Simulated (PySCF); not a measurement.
Single-point calculation of C3H7NSi (charge +1)

The run: single-point calculation of C3H7NSi, charge +1, multiplicity 2. Method and program: MP2/def2-SVP, UHF (PySCF 2.14.0).

The geometry is that of the parent species in another charge or spin state. The geometry comes from this level: GFN2-xTB.

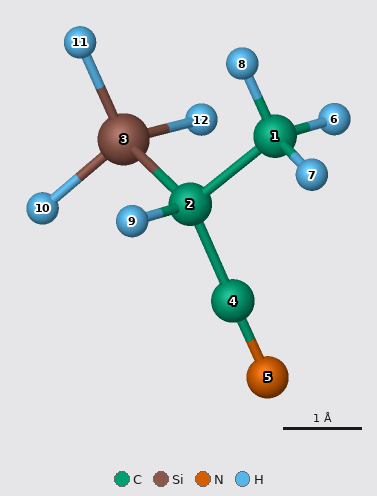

The input geometry (ball-and-stick view, seen at a tilt; atoms are numbered from 1 in the order of the input).

### The input (calc.py)
```python
from pyscf import gto, mp

molecule = gto.M(
    atom=[
    ('C', (-1.199920, -0.734370, 0.364060)),
    ('C', (-0.119580, 0.349780, 0.417190)),
    ('Si', (1.512110, -0.202970, -0.443600)),
    ('C', (-0.588970, 1.546020, -0.213020)),
    ('N', (-0.957850, 2.491890, -0.742810)),
    ('H', (-1.440030, -0.985930, -0.667010)),
    ('H', (-2.113190, -0.396550, 0.852880)),
    ('H', (-0.851640, -1.633930, 0.866840)),
    ('H', (0.094630, 0.595080, 1.463460)),
    ('H', (2.489250, 0.874410, -0.312030)),
    ('H', (1.954960, -1.408530, 0.258930)),
    ('H', (1.220220, -0.494900, -1.844890)),
],
    verbose=3,
    charge=1,
    max_memory=1860,
    basis='def2-svp',
    spin=1,
)

hf = molecule.UHF()
hf.conv_tol = 1e-06
hf.kernel()

pt = mp.MP2(hf, frozen=9).run()
e_final = pt.e_tot
print('E = %.10f Eh' % e_final)
```

Hardware: 1 thread of Arm Neoverse V1, 24 GiB of memory available, shared host.

Launch command:
```bash
OMP_NUM_THREADS=1 python calc.py
```

### The program's output
```
WARN: HOMO -0.301381926629622 >= LUMO -0.301381926629622

converged SCF energy = -460.456035603883  <S^2> = 0.83330643  2S+1 = 2.0816401
E(UMP2) = -461.079604936566  E_corr = -0.623569332682398
E(SCS-UMP2) = -461.079555101028  E_corr = -0.623519497144607
E = -461.0796049366 Eh
```

### Summary

| quantity | value |
| --- | --- |
| outcome | converged |
| total energy | −461.079605 hartree |
| SCF energy | −460.456036 hartree |
| correlation energy | −0.623569 hartree |
| basis functions | 109 |
| ⟨S²⟩ | 0.833 |
| wall time | 7.8 s |
| peak memory | 0.34 GiB |

The record of the run, not the program, notes: dipole of an ion depends on the origin. ⟨S²⟩ is 0.83 against 0.75 for a pure state: the solution is spin-contaminated.
